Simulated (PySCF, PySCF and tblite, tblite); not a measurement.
# C4H5NO: conformers and averaged spectra, part 3 of 3

PySCF and tblite. Atoms count from 0. The steps go on from the part before.

### Step 20. Couplings, conformer 1: B3LYP/pcSseg-1+pcJ-1

Job settings and geometry (Å):

```
{"job": {"xc": "B3LYP", "basis": {"default": "pcSseg-1", "H": "pcJ-1"}, "nuclei": ["H", "F", "P", "Si", "B"], "kind": "j"}, "charge": 0, "multiplicity": 1}
N     -3.123339    -0.540999     0.025153
C     -2.069355    -0.066546     0.079650
C     -0.732457     0.506889     0.143516
C      0.358862    -0.518389    -0.139758
C      1.736007     0.078944    -0.067052
O      1.955517     1.232349     0.186118
H     -0.581821     0.955986     1.137779
H     -0.664735     1.340743    -0.572820
H      0.236765    -0.976536    -1.137305
H      0.315078    -1.364190     0.569299
H      2.572205    -0.638314    -0.269478
```

Output:

```text
coarse grid: 9592 points
cycle   1  E = -285.1530917284  dE =  7.801e-01  |g| = 8.814e-01  |ddm| = 2.812e+00
cycle   2  E = -284.4473624903  dE =  7.057e-01  |g| = 2.048e+00  |ddm| = 3.078e+00
cycle   3  E = -285.3089226939  dE = -8.616e-01  |g| = 1.319e-01  |ddm| = 2.439e+00
cycle   4  E = -285.3116658137  dE = -2.743e-03  |g| = 8.440e-02  |ddm| = 1.566e-01
cycle   5  E = -285.3130145427  dE = -1.349e-03  |g| = 4.219e-02  |ddm| = 7.859e-02
cycle   6  E = -285.3133663323  dE = -3.518e-04  |g| = 8.680e-03  |ddm| = 3.304e-02
cycle   7  E = -285.3133814317  dE = -1.510e-05  |g| = 2.332e-03  |ddm| = 6.345e-03
cycle   8  E = -285.3133825507  dE = -1.119e-06  |g| = 4.757e-04  |ddm| = 2.488e-03
final grid: 93896 points
cycle   9  E = -285.3697104610  dE = -2.438e-05  |g| = 5.322e-03  |ddm| = 1.652e-02
cycle  10  E = -285.3696987820  dE =  1.168e-05  |g| = 9.390e-03  |ddm| = 1.043e-02
cycle  11  E = -285.3697160687  dE = -1.729e-05  |g| = 1.833e-03  |ddm| = 7.838e-03
cycle  12  E = -285.3697167222  dE = -6.535e-07  |g| = 2.516e-04  |ddm| = 1.500e-03
cycle  13  E = -285.3697167250  dE = -2.773e-09  |g| = 2.250e-04  |ddm| = 2.867e-04
cycle  14  E = -285.3697167351  dE = -1.010e-08  |g| = 6.239e-05  |ddm| = 1.768e-04
cycle  15  E = -285.3697167360  dE = -8.593e-10  |g| = 7.036e-06  |ddm| = 5.028e-05
converged SCF energy = -285.3697167360

Indirect spin-spin couplings (Hz)
  i      j    bonds     total        FC       PSO       DSO        SD
  6 H    7 H    2    -20.687   -20.694     1.807    -1.801         -
  6 H    8 H    3     14.991    15.346     2.394    -2.750         -
  6 H    9 H    3      3.968     4.044     0.373    -0.448         -
  6 H   10 H    4     -0.884    -0.601     1.316    -1.599         -
  7 H    8 H    3      4.041     4.115     0.366    -0.440         -
  7 H    9 H    3     14.986    15.341     2.394    -2.750         -
  7 H   10 H    4     -0.886    -0.604     1.314    -1.596         -
  8 H    9 H    2    -23.333   -23.382     1.887    -1.838         -
  8 H   10 H    3      0.280     0.341     0.313    -0.374         -
  9 H   10 H    3      0.273     0.334     0.315    -0.376         -
```

Wall time 7.3 s (1 thread of Arm Neoverse V2, shared host); peak memory 0.72 GiB.

This run: HOMO -7.87 eV, LUMO -1.48 eV; dipole 3.08 D.

### Step 21. Couplings, conformer 2: B3LYP/pcSseg-1+pcJ-1

Job settings and geometry (Å):

```
{"job": {"xc": "B3LYP", "basis": {"default": "pcSseg-1", "H": "pcJ-1"}, "nuclei": ["H", "F", "P", "Si", "B"], "kind": "j"}, "charge": 0, "multiplicity": 1}
N      1.880558     2.041721    -0.564059
C      1.461479     0.972348    -0.425672
C      0.934840    -0.371016    -0.211883
C     -0.346468    -0.376935     0.615366
C     -1.545142     0.120447    -0.149649
O     -1.528880     0.388055    -1.319492
H      1.715925    -0.967589     0.283915
H      0.742864    -0.824850    -1.196788
H     -0.243260     0.215361     1.540335
H     -0.580861    -1.403696     0.949559
H     -2.485629     0.208824     0.452406
```

Output:

```text
coarse grid: 9592 points
cycle   1  E = -285.1469735168  dE =  7.824e-01  |g| = 8.844e-01  |ddm| = 2.776e+00
cycle   2  E = -284.4161619377  dE =  7.308e-01  |g| = 2.073e+00  |ddm| = 3.173e+00
cycle   3  E = -285.3056022731  dE = -8.894e-01  |g| = 1.325e-01  |ddm| = 2.546e+00
cycle   4  E = -285.3083644107  dE = -2.762e-03  |g| = 8.472e-02  |ddm| = 1.571e-01
cycle   5  E = -285.3097727146  dE = -1.408e-03  |g| = 3.986e-02  |ddm| = 7.652e-02
cycle   6  E = -285.3100819774  dE = -3.093e-04  |g| = 9.032e-03  |ddm| = 3.052e-02
cycle   7  E = -285.3100982561  dE = -1.628e-05  |g| = 2.338e-03  |ddm| = 6.212e-03
cycle   8  E = -285.3100993898  dE = -1.134e-06  |g| = 5.626e-04  |ddm| = 2.643e-03
final grid: 93896 points
cycle   9  E = -285.3678332483  dE = -2.387e-05  |g| = 5.234e-03  |ddm| = 1.757e-02
cycle  10  E = -285.3678207677  dE =  1.248e-05  |g| = 9.630e-03  |ddm| = 1.031e-02
cycle  11  E = -285.3678385904  dE = -1.782e-05  |g| = 1.620e-03  |ddm| = 7.552e-03
cycle  12  E = -285.3678391173  dE = -5.270e-07  |g| = 2.095e-04  |ddm| = 1.418e-03
cycle  13  E = -285.3678391165  dE =  8.375e-10  |g| = 2.185e-04  |ddm| = 2.531e-04
cycle  14  E = -285.3678391262  dE = -9.690e-09  |g| = 5.440e-05  |ddm| = 1.604e-04
cycle  15  E = -285.3678391268  dE = -6.539e-10  |g| = 7.802e-06  |ddm| = 4.519e-05
converged SCF energy = -285.3678391268

Indirect spin-spin couplings (Hz)
  i      j    bonds     total        FC       PSO       DSO        SD
  6 H    7 H    2    -18.687   -18.629     2.063    -2.121         -
  6 H    8 H    3      1.764     1.896     0.618    -0.750         -
  6 H    9 H    3      6.681     6.699     0.023    -0.041         -
  6 H   10 H    4      0.630     0.836     1.490    -1.695         -
  7 H    8 H    3     14.683    15.032     2.385    -2.734         -
  7 H    9 H    3      2.037     2.139     0.554    -0.656         -
  7 H   10 H    4     -0.675    -0.361     1.382    -1.696         -
  8 H    9 H    2    -22.465   -22.492     1.968    -1.941         -
  8 H   10 H    3      0.603     0.638     0.193    -0.228         -
  9 H   10 H    3      0.007     0.087     0.454    -0.533         -
```

Run time: 7.2 s. Hardware: 1 thread of Arm Neoverse V2, shared host; peak memory 0.79 GiB.

In short: HOMO -7.77 eV, LUMO -1.37 eV; dipole 5.39 D.

### Step 22. Couplings, conformer 3: B3LYP/pcSseg-1+pcJ-1

Job settings and geometry (Å):

```
{"job": {"xc": "B3LYP", "basis": {"default": "pcSseg-1", "H": "pcJ-1"}, "nuclei": ["H", "F", "P", "Si", "B"], "kind": "j"}, "charge": 0, "multiplicity": 1}
N     -2.075559     1.832922     0.248277
C     -1.565729     0.822290     0.008298
C     -0.901663    -0.445104    -0.277756
C      0.481975    -0.565721     0.369120
C      1.472635     0.459340    -0.124969
O      2.613015     0.206590    -0.398611
H     -0.831756    -0.559156    -1.372233
H     -1.553646    -1.257512     0.079126
H      0.905459    -1.564980     0.194075
H      0.387265    -0.429908     1.461348
H      1.073429     1.503910    -0.212639
```

Output:

```text
coarse grid: 9592 points
cycle   1  E = -285.1432278149  dE =  7.733e-01  |g| = 8.916e-01  |ddm| = 2.759e+00
cycle   2  E = -284.3946703340  dE =  7.486e-01  |g| = 2.103e+00  |ddm| = 2.770e+00
cycle   3  E = -285.3019805714  dE = -9.073e-01  |g| = 1.509e-01  |ddm| = 2.189e+00
cycle   4  E = -285.3053497663  dE = -3.369e-03  |g| = 1.002e-01  |ddm| = 1.703e-01
cycle   5  E = -285.3070932532  dE = -1.743e-03  |g| = 5.349e-02  |ddm| = 9.036e-02
cycle   6  E = -285.3076718970  dE = -5.786e-04  |g| = 6.974e-03  |ddm| = 3.613e-02
cycle   7  E = -285.3076813218  dE = -9.425e-06  |g| = 2.552e-03  |ddm| = 5.893e-03
final grid: 93896 points
cycle   8  E = -285.3651764017  dE = -1.835e-05  |g| = 8.074e-03  |ddm| = 1.708e-02
cycle   9  E = -285.3651382244  dE =  3.818e-05  |g| = 1.626e-02  |ddm| = 1.566e-02
cycle  10  E = -285.3651889974  dE = -5.077e-05  |g| = 1.923e-03  |ddm| = 1.133e-02
cycle  11  E = -285.3651897405  dE = -7.431e-07  |g| = 2.768e-04  |ddm| = 1.321e-03
cycle  12  E = -285.3651897403  dE =  2.510e-10  |g| = 2.743e-04  |ddm| = 3.130e-04
cycle  13  E = -285.3651897564  dE = -1.618e-08  |g| = 3.832e-05  |ddm| = 1.959e-04
cycle  14  E = -285.3651897568  dE = -3.197e-10  |g| = 7.735e-06  |ddm| = 3.653e-05
converged SCF energy = -285.3651897568

Indirect spin-spin couplings (Hz)
  i      j    bonds     total        FC       PSO       DSO        SD
  6 H    7 H    2    -19.865   -19.797     2.056    -2.125         -
  6 H    8 H    3      3.742     3.811     0.384    -0.453         -
  6 H    9 H    3     16.988    17.332     2.404    -2.749         -
  6 H   10 H    4     -0.152    -0.130     0.050    -0.073         -
  7 H    8 H    3      4.444     4.491     0.195    -0.242         -
  7 H    9 H    3      4.998     5.076     0.364    -0.442         -
  7 H   10 H    4     -0.817    -0.617     1.421    -1.620         -
  8 H    9 H    2    -17.377   -17.353     2.041    -2.066         -
  8 H   10 H    3      6.800     7.249     2.288    -2.736         -
  9 H   10 H    3     -0.243    -0.144     0.695    -0.794         -
```

It took 7.1 s on 1 thread of Arm Neoverse V2, shared host; peak memory 0.79 GiB.

This run: HOMO -7.59 eV, LUMO -1.47 eV; dipole 3.25 D.

### Step 23. Couplings, conformer 4: B3LYP/pcSseg-1+pcJ-1

Job settings and geometry (Å):

```
{"job": {"xc": "B3LYP", "basis": {"default": "pcSseg-1", "H": "pcJ-1"}, "nuclei": ["H", "F", "P", "Si", "B"], "kind": "j"}, "charge": 0, "multiplicity": 1}
N      2.995035     0.838013    -0.610035
C      2.015018     0.257086    -0.409306
C      0.766932    -0.448826    -0.153933
C     -0.395021     0.500970     0.141694
C     -1.704535    -0.226580     0.308716
O     -2.543400     0.070051     1.111608
H      0.929291    -1.139715     0.689881
H      0.541611    -1.075951    -1.033164
H     -0.521746     1.198470    -0.706059
H     -0.213797     1.110432     1.038670
H     -1.863964    -1.081280    -0.404037
```

Output:

```text
coarse grid: 9592 points
cycle   1  E = -285.1418810558  dE =  7.811e-01  |g| = 8.902e-01  |ddm| = 2.803e+00
cycle   2  E = -284.3662868975  dE =  7.756e-01  |g| = 2.125e+00  |ddm| = 3.124e+00
cycle   3  E = -285.3020542345  dE = -9.358e-01  |g| = 1.389e-01  |ddm| = 2.503e+00
cycle   4  E = -285.3049090265  dE = -2.855e-03  |g| = 9.296e-02  |ddm| = 1.646e-01
cycle   5  E = -285.3065547090  dE = -1.646e-03  |g| = 4.588e-02  |ddm| = 8.502e-02
cycle   6  E = -285.3069686117  dE = -4.139e-04  |g| = 8.180e-03  |ddm| = 3.325e-02
cycle   7  E = -285.3069819666  dE = -1.335e-05  |g| = 2.566e-03  |ddm| = 6.279e-03
cycle   8  E = -285.3069833382  dE = -1.372e-06  |g| = 4.997e-04  |ddm| = 2.694e-03
final grid: 93896 points
cycle   9  E = -285.3649792754  dE = -2.138e-05  |g| = 5.670e-03  |ddm| = 1.532e-02
cycle  10  E = -285.3649621812  dE =  1.709e-05  |g| = 1.098e-02  |ddm| = 1.103e-02
cycle  11  E = -285.3649855998  dE = -2.342e-05  |g| = 1.677e-03  |ddm| = 8.292e-03
cycle  12  E = -285.3649861527  dE = -5.529e-07  |g| = 3.276e-04  |ddm| = 1.416e-03
cycle  13  E = -285.3649861637  dE = -1.101e-08  |g| = 2.316e-04  |ddm| = 3.342e-04
cycle  14  E = -285.3649861747  dE = -1.102e-08  |g| = 5.363e-05  |ddm| = 1.797e-04
cycle  15  E = -285.3649861754  dE = -6.563e-10  |g| = 7.696e-06  |ddm| = 4.546e-05
converged SCF energy = -285.3649861754

Indirect spin-spin couplings (Hz)
  i      j    bonds     total        FC       PSO       DSO        SD
  6 H    7 H    2    -19.020   -18.977     2.000    -2.042         -
  6 H    8 H    3     17.204    17.552     2.406    -2.754         -
  6 H    9 H    3      5.018     5.088     0.338    -0.408         -
  7 H    8 H    3      3.886     3.941     0.382    -0.437         -
  7 H    9 H    3     15.802    16.148     2.397    -2.743         -
  8 H    9 H    2    -18.227   -18.230     1.963    -1.960         -
  8 H   10 H    3     -0.306    -0.174     0.813    -0.945         -
  9 H   10 H    3      6.450     6.896     2.294    -2.741         -
```

Run time: 7.1 s. Hardware: 1 thread of Arm Neoverse V2, shared host; peak memory 0.72 GiB.

In short: HOMO -7.78 eV, LUMO -1.61 eV; dipole 2.59 D.

### Step 24. Boltzmann average: properties at PBE0/pcSseg-1

Job settings and geometry (Å):

```
{"job": {"study": "conf", "smiles": "N#CCCC=O", "search": {"seed": 9695, "n_embed": 90, "ff_keep": 18, "window": 4.0, "nmax": 7, "temps": [180, 230, 298.15, 330, 400], "t_ref": 298.15, "order": 0.002, "geom": true}, "level": {"nmr": {"xc": "PBE0", "basis": "pcSseg-1"}, "sp": {"xc": "PBE0", "basis": "def2-TZVP"}, "j": {"xc": "B3LYP", "basis": {"default": "pcSseg-1", "H": "pcJ-1"}, "nuclei": ["H", "F", "P", "Si", "B"], "top": 4}}, "kind": "conf"}, "charge": 0, "multiplicity": 1}
N     -3.123339    -0.540999     0.025153
C     -2.069355    -0.066546     0.079650
C     -0.732457     0.506889     0.143516
C      0.358862    -0.518389    -0.139758
C      1.736007     0.078944    -0.067052
O      1.955517     1.232349     0.186118
H     -0.581821     0.955986     1.137779
H     -0.664735     1.340743    -0.572820
H      0.236765    -0.976536    -1.137305
H      0.315078    -1.364190     0.569299
H      2.572205    -0.638314    -0.269478
```

Output:

```text
conformer  sym    E(xTB)   E(DFT)   G(298.15 K)  weight  dipole/D
    1     Cs      0.000    0.000    0.000   0.7462    3.099
    2     C1      0.947    1.103    0.761   0.2067    5.423
    3     C1      1.065    2.473    2.152   0.0197    3.329
    4     C1      1.242    2.746    2.335   0.0145    2.610
    5     C1      1.474    2.910    2.402   0.0129    4.800

mean shielding (ppm) by class
class atoms           180 K      230 K   298.15 K      330 K      400 K
  0 N  0            -41.544     -41.42     -41.32    -41.306    -41.327
  1 C  1             60.778     60.801     60.846      60.87     60.924
  2 C  2            173.671    173.702    173.705     173.69    173.635
  3 C  3            140.476    140.556    140.705    140.783    140.958
  4 C  4            -17.337     -17.25    -17.155    -17.124    -17.084
  5 O  5           -362.051   -362.866    -364.51   -365.413   -367.469
  6 H  6,7           28.997     28.994     28.989     28.986      28.98
  7 H  8,9           28.684     28.696     28.718     28.729     28.753
  8 H  10             21.46     21.462     21.464     21.466     21.469
```

The search (ETKDG and KDG, MMFF94s, GFN2-xTB) embedded 90 structures, kept 5 distinct ones after the force field and 5 after xTB; 5 were carried on (window 4.0 kcal/mol at the search's own energies). Energies: PBE0/def2-TZVP with D3(BJ).

Conformer by conformer (298 K):

```csv
no.,group,mirror pair,ΔE xTB,ΔE DFT,ΔG,weight (%),μ (D),C1–C2–C3–C4 (°),C2–C3–C4–O5 (°),"A, B, C (GHz)"
1,Cs,no,0.00,0.00,0.00,74.6,3.10,-180,0,"16.16, 1.62, 1.50"
2,C1,yes,0.95,1.10,0.76,20.7,5.42,73,6,"6.61, 2.50, 2.08"
3,C1,yes,1.06,2.47,2.15,2.0,3.33,-63,-137,"8.98, 1.90, 1.66"
4,C1,yes,1.24,2.75,2.33,1.4,2.61,176,142,"21.13, 1.40, 1.36"
5,C1,yes,1.47,2.91,2.40,1.3,4.80,64,-156,"7.44, 2.07, 1.73"
```

Energies in kcal/mol. ΔG holds xTB vibrations and rotation, symmetry numbers and mirror pairs.

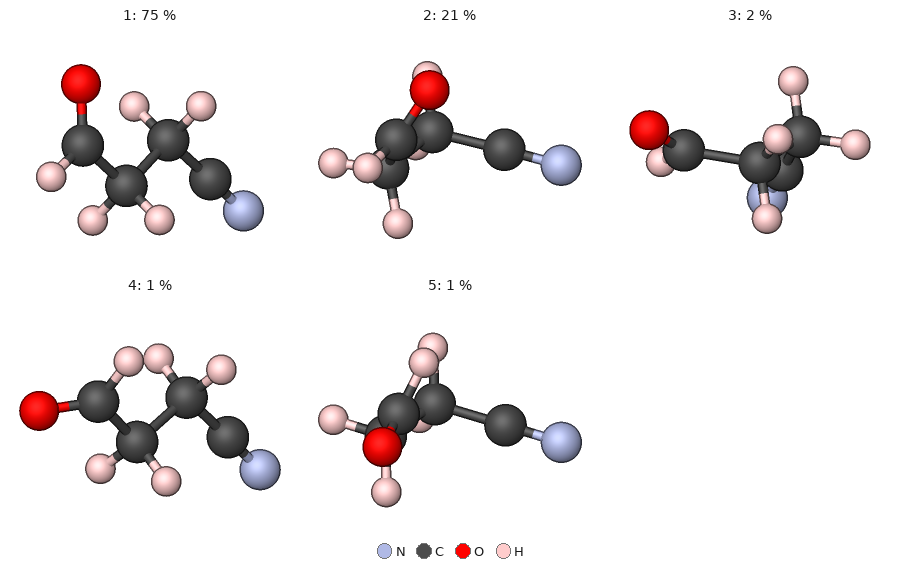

The conformers with their weights.

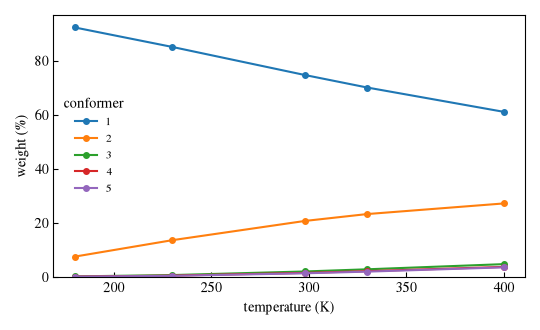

Weights against temperature.

How the weights hang on the way they are made:

```csv
scheme,1,2,3,4,5,mean μ (D)
DFT free energy,75,21,2,1,1,3.60
"DFT energy, symmetry counted",73,23,2,1,1,3.64
DFT energy alone,84,13,1,1,1,3.41
"xTB energy, symmetry counted",47,19,15,11,8,3.65
xTB free energy,48,17,14,12,9,3.63
lowest conformer only,100,0,0,0,0,3.10
equal weights,20,20,20,20,20,3.85
conformers found from three starts alone,0,94,0,0,6,5.39
```

Shifts against references run at the same level (¹³C TMS 184.4, ¹H TMS 31.27, ¹⁵N NH3 265.7, ¹⁷O H2O 334.6 ppm of shielding), by class of atoms, at 298 K:

```csv
atoms,environment,no. 1,no. 2,no. 3,average
C4,aldehyde carbonyl carbon,201.9,200.4,202.5,201.6
C1,nitrile carbon,123.6,123.4,122.9,123.6
C3,sp3 CH2 α to a carbonyl,44.0,43.2,40.9,43.7
C2,sp3 CH2 α to a nitrile,10.8,10.0,12.5,10.7
H10,hydrogen on an aldehyde carbonyl carbon,9.81,9.80,9.95,9.80
"H8, H9",hydrogen on an sp3 CH2 α to a carbonyl,2.59,2.45,2.18,2.55
"H6, H7",hydrogen on an sp3 CH2 α to a nitrile,2.27,2.30,2.32,2.28
N0,nitrile nitrogen,307.4,304.9,310.5,307.0
O5,aldehyde oxygen,696.0,702.9,730.1,699.1
```

Couplings (Hz, B3LYP/pcSseg-1+pcJ-1; one pair named for each class), from conformers that hold 99 % of the weight:

```csv
pair,bonds,no. 1,no. 2,no. 3,average
H8–H9,2,-23.3,-22.5,-17.4,-23.0
H6–H7,2,-20.7,-18.7,-19.9,-20.2
H6–H8,3,15.0,1.9,4.4,12.1
H6–H9,3,4.0,10.7,10.7,5.5
H6–H10,4,-0.9,0.0,-0.5,-0.7
```

Effective distances for nuclear Overhauser effects, ⟨r⁻⁶⟩^(−1/6) over all pairs of two classes (Å): H8···H10 2.53; H6···H8 2.70; H6···H10 3.71.

### Step 25. Results

What follows sums up all 3 parts.

```
                           quantity                                                value
                         conformers  5; the first in weight is no. 1 (Cs), 75 % at 298 K
            root-mean-square dipole                                               3.72 D
averaged ¹³C shifts (PBE0/pcSseg-1)                         201.6, 123.6, 43.7, 10.7 ppm
 averaged ¹H shifts (PBE0/pcSseg-1)                                 9.80, 2.55, 2.28 ppm
```

What this shows: At 298 K conformer 1 holds 75 % of the ensemble (92 % at 180 K, 61 % at 400 K). Among conformers over 5 %, C4 differs by 1.5 ppm, while the average moves by 0.3 ppm from 180 to 400 K. Among vicinal couplings, H6–H8 differs most between the conformers listed (15.0 for no. 1, 1.9 for no. 2, 4.4 for no. 3; average 12.1 Hz).
